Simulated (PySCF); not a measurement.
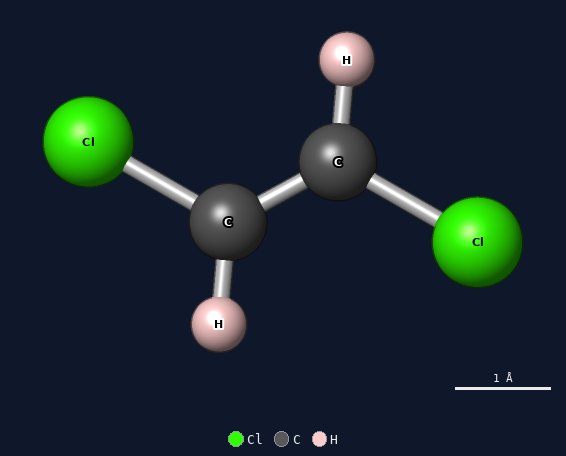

The structure (ball-and-stick view, seen on its broad side).

**C$_{2}$H$_{2}$Cl$_{2}$: single-point calculation**

C$_{2}$H$_{2}$Cl$_{2}$ (trans-1,2-dichloroethylene), computed with r2SCAN/def2-SVPD, RKS (PySCF 2.14.0).

The geometry comes from this level: PBE0-D4/def2-TZVP.

### Input (run.py)
```python
# trans-1,2-dichloroethylene
from pyscf import gto, dft

system = gto.M(
    atom='mol.xyz',
    max_memory=1860,
    verbose=3,
    basis='def2-svpd',
)

myscf = dft.RKS(system, xc='r2scan')
myscf.conv_tol = 1e-10
myscf.grids.level = 5
myscf.kernel()
if not myscf.converged:
    myscf = myscf.newton().run(myscf.mo_coeff, myscf.mo_occ)

e_final = myscf.e_tot
print('E(%s) = %.9f' % ('R2SCAN', e_final))
```

### File mol.xyz
```
6

Cl     1.726250    -0.267740     1.230110
C      0.613530    -0.235150    -0.073010
C     -0.613540     0.235140     0.072990
Cl    -1.726280     0.267740    -1.230080
H      0.994090    -0.624970    -1.007430
H     -0.994050     0.624960     1.007430
```

Hardware: 1 thread of Arm Neoverse V1, 24 GiB of memory available, shared host.

Launched with:
```bash
OMP_NUM_THREADS=1 python run.py
```

### Log
```
converged SCF energy = -997.347594382317
E(R2SCAN) = -997.347594382
```

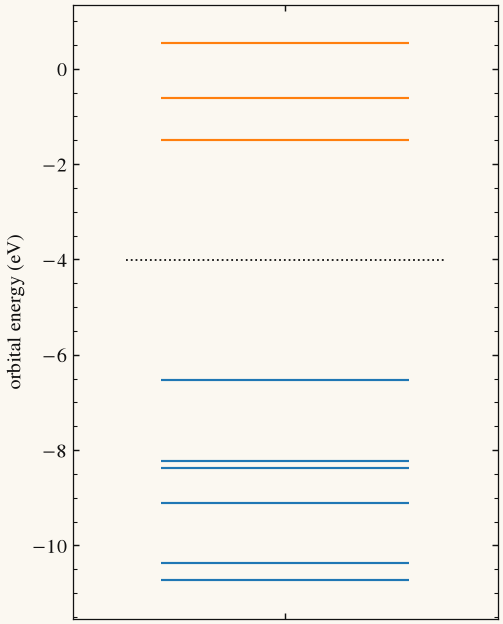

Orbital energies near the frontier; the dotted line parts filled from empty levels, and levels within 0.02 eV of each other stand side by side. Highest filled −6.53 eV, lowest empty −1.51 eV, 5.02 eV apart.

### Key numbers

```csv
quantity,value
outcome,converged
total energy,−997.347594 hartree
basis functions,110
HOMO,−6.53 eV
LUMO,−1.51 eV
dipole moment,0.00 D
wall time,39 s
peak memory,0.61 GiB
```
